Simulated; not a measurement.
# In: the cost of one run

Computed with an electronic-structure code (DFT PBE, scalar-relativistic, plane waves, PAW, unless a step's input says otherwise).

## (1) The starting structure

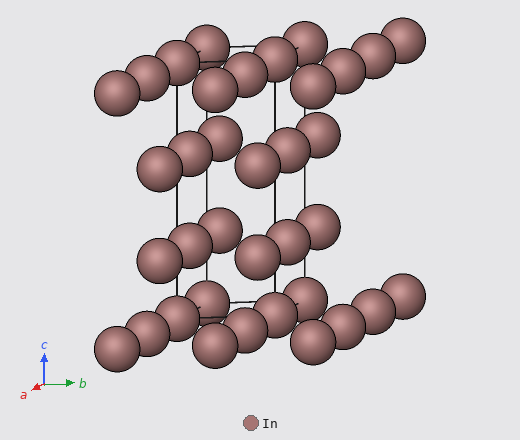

The starting structure, seen slightly off an axis (indium brown). 3×2×1 cells are drawn. Atoms on the faces are drawn again on the opposite ones.

Coordinates:

```
In
1.0
     3.35336    0.00000    0.00000
    -1.67668    2.90409    0.00000
     0.00000    0.00000    8.65266
In
3
Cartesian
  1.6767 0.9680 5.8809
  1.6767 0.9680 2.7718
  0.0000 0.0000 0.0000
```

The start is the relaxed end of an invented cell (made as: 4-, 6-connected net of one element (P-6m2, No. 187)), taken up again for a closer look.

## (2) A first look at the guess

Contents of input.yaml:

```yaml
crystal:
  lattice:
    - [3.3533592, 0.0, 0.0]
    - [-1.6766796, 2.9040942, 0.0]
    - [0.0, 0.0, 8.6526552]
  atoms:
    - { symbol: In, position: [0.6666667, 0.3333333, 0.679664] }
    - { symbol: In, position: [0.6666667, 0.3333333, 0.320336] }
    - { symbol: In, position: [0.0, 0.0, 0.0] }
basis:
  ecutwfc: 420
kpoints:
  mp_grid: { grid: [6, 6, 2] }
hamiltonian:
  xc: pbe
scf:
  occupations: { method: gaussian, width: 0.1 }
  lower_state_search: "off"
output:
  forces: true
  stress: true
  eigenvalues: true
```

Launch:

```console
$ dft run input.yaml --threads 1 --pin off --max-ram 3072MiB --backend cpu --events-out ev --progress --plain --runs-dir out
```

Q: Estimate wall time and peak memory on 1 thread of Intel Xeon 6975P-C (Granite Rapids), shared host.

About 1.2 s, with a peak of 0.36 GiB.
